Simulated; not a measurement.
# Au_Al in AlN: formation energy and charge states

Au on an Al site (Au_Al) in AlN (F4̄3m), in a supercell of 54 atoms. The total energies were computed with r²SCAN. Formation energies are given with chemical potentials of the pure elements. For Al that is the Al-rich limit. Other conditions shift all charge states alike, by an amount that depends on the compounds of Au too. Each straight piece belongs to one charge state, whose charge is the slope; dots mark the transition levels.

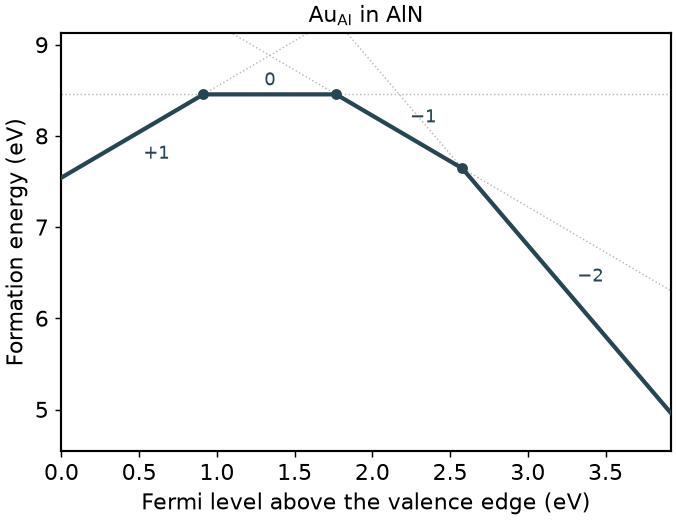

**Which charge state is the lowest with the Fermi level 1.6 eV above the valence edge, and what does the defect cost there?** 0, at 8.46 eV.

**Where is the level ε(−1/−2)?** 2.58 eV above the valence edge, which is 1.34 eV below the conduction edge.

Charge states from +1 to −2 were run. The corrections for finite cell size reach 0.71 eV. The gap is 3.92 eV in r²SCAN, as a rule still less than the measured one. The chemical potential of Au is that of the pure element; where a compound with the host's elements holds it more firmly, the true limit is lower, which raises all these energies alike and leaves the levels alone. Whether AlN takes this structure at room conditions isn't tested here.

Measured cost of this study's runs, whether or not they are used above, all on 4 threads of Arm Neoverse V2, shared host:

| run | level | formula | atoms | charge | k-mesh | cutoff | runs | wall time |
| --- | --- | --- | --- | --- | --- | --- | --- | --- |
| relaxation of atoms | r2SCAN | Al26AuN27 | 54 | -2 | 1×1×1 | 500 eV | 1 | 53 s |
| relaxation of atoms | r2SCAN, spin-polarised | Al26AuN27 | 54 | -1 | 1×1×1 | 500 eV | 1 | 4.6 min |
| relaxation of atoms | r2SCAN | Al26AuN27 | 54 | 0 | 1×1×1 | 500 eV | 1 | 1.7 min |
| relaxation of atoms | r2SCAN, spin-polarised | Al26AuN27 | 54 | 0 | 1×1×1 | 500 eV | 1 | 2.2 min |
| relaxation of atoms | r2SCAN, spin-polarised | Al26AuN27 | 54 | +1 | 1×1×1 | 500 eV | 2 | 1.8 to 2.2 min each |
| relaxation of atoms and bands | r2SCAN | AlN | 2 | 0 | 3×3×3 | 500 eV | 1 | 1.8 s |
| SCF, from a saved state | r2SCAN | Al26AuN27 | 54 | -2 | 2×2×2 | 500 eV | 1 | 39 s |
| SCF, from a saved state | r2SCAN | Al26AuN27 | 54 | 0 | 2×2×2 | 500 eV | 5 | 38 to 49 s each |
| SCF and fields at the nuclei, from a saved state | r2SCAN, spin-polarised | Al26AuN27 | 54 | -1 | 2×2×2 | 500 eV | 1 | 2.9 min |
| SCF and fields at the nuclei, from a saved state | r2SCAN, spin-polarised | Al26AuN27 | 54 | 0 | 2×2×2 | 500 eV | 1 | 1.9 min |
| SCF and fields at the nuclei, from a saved state | r2SCAN, spin-polarised | Al26AuN27 | 54 | +1 | 2×2×2 | 500 eV | 2 | 100 s to 1.7 min each |
| SCF and bands | r2SCAN | AlN | 2 | 0 | 6×6×6 | 500 eV | 1 | 1.4 s |
| place-levels (post-processing) | r2SCAN | Al26AuN27 | 54 | 0 | – | – | 1 | 0.52 s |

Each time is that of one step. Some steps read the files of earlier runs, which need not all be listed here.
